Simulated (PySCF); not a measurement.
# C3H8NSi (SMILES [CH2]/C=N/[SiH2]C) (doublet): what the fields show

```xyz
13

C     2.7359   -0.5257    0.2601
C     1.5997    0.2107    0.4684
N     0.5713    0.1222   -0.3289
Si   -0.9582    0.8410   -0.4188
C    -2.2075   -0.5730   -0.1297
H     3.5871   -0.4427    0.9113
H     2.7975   -1.1966   -0.5783
H     1.5823    0.8897    1.3274
H    -1.0527    1.2937   -1.8101
H    -1.2800    1.9386    0.5089
H    -1.9852   -1.4150   -0.7746
H    -3.2102   -0.2259   -0.3523
H    -2.1844   -0.9166    0.8989
```

Geometry: GFN2-xTB.

Method: UKS B3LYP, pcH-1 on C H N Si, non-relativistic, mean-field spin-orbit, GIAO (PySCF).

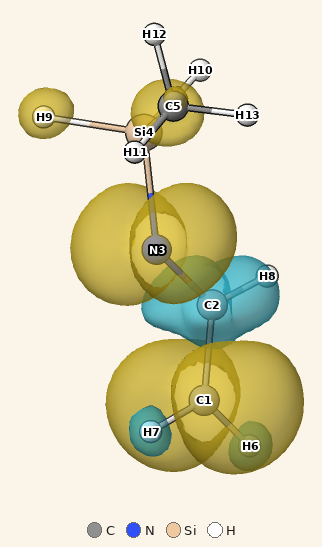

Figure 1. Isosurfaces of the spin density (α minus β) at +0.015 (yellow) and −0.015 e/Å³ (cyan), seen at an oblique angle.

> Describe the spin distribution.

The unpaired spin (1 electron) lies mostly on C1 (about 0.5) and N3 (about 0.4), in electrons by Hirshfeld's partition.

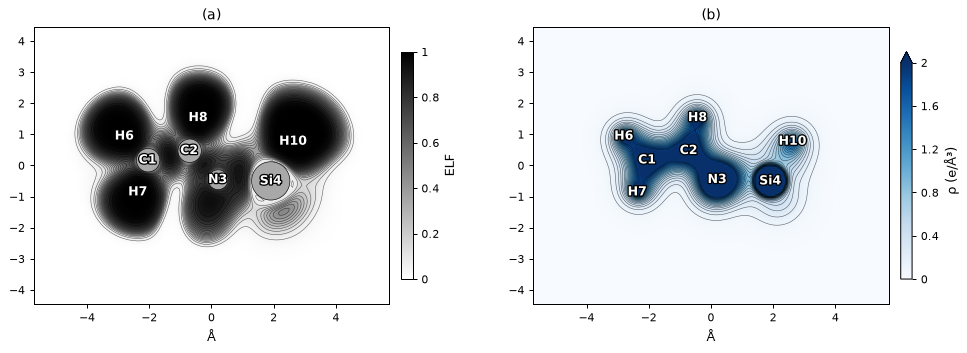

Figure 2. (a) electron localisation function; (b) total electron density on the plane of atoms C2, C1 and H6. Grey discs cover the atomic cores in the ELF map.

> Interpret the plot.

Atoms in the plane: C, N, Si and H. C–N (1.30 Å): ρ at the midpoint is about 2.6 e/Å³; the ELF peaks at about 0.90 between the atoms: a covalent bond. C–C (1.37 Å): ρ is about 2.2 e/Å³ halfway; the ELF peaks at about 0.95 between the atoms (localised, covalent bonding). Si–N (1.69 Å): ρ is about 1.1 e/Å³ halfway; the ELF peaks at about 0.90 between the atoms: a shared but strongly polarised pair. C–H (1.07 Å): the density is about 2.1 e/Å³ at the midpoint; the ELF climbs to about 1 towards the hydrogen, as it does in any bond to H: a covalent bond by its length. Si–H (1.47 Å): ρ is about 0.81 e/Å³ halfway; the ELF climbs to about 1 towards the hydrogen. The ELF also peaks beside N3, away from the bonds: non-bonding electrons, paired or unpaired.

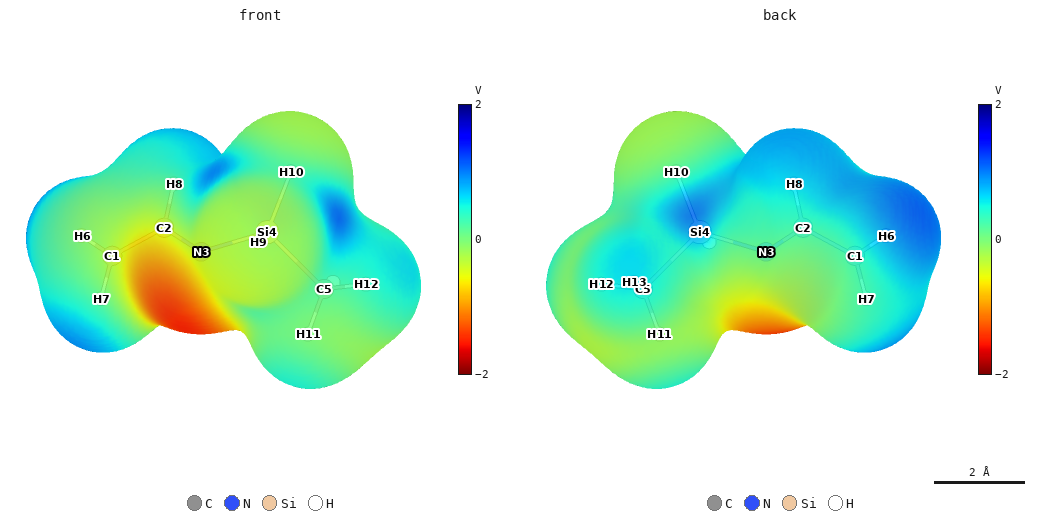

Figure 3. The molecular electrostatic potential painted on the density surface at 0.002 e/bohr³, seen from the front and from behind; red is negative and blue positive.

> Where is the surface potential most negative and most positive?

The most negative region (about −1.5 V) lies over N3, the most positive (about +1.1 V) over Si4 and H6. N3 is a likely acceptor of a hydrogen bond.

Run time: the PySCF run behind this (13 atoms in its input) took 35 s of wall time on one thread of Arm Neoverse V1, with a peak memory of 0.79 GiB. The host was shared with other jobs.
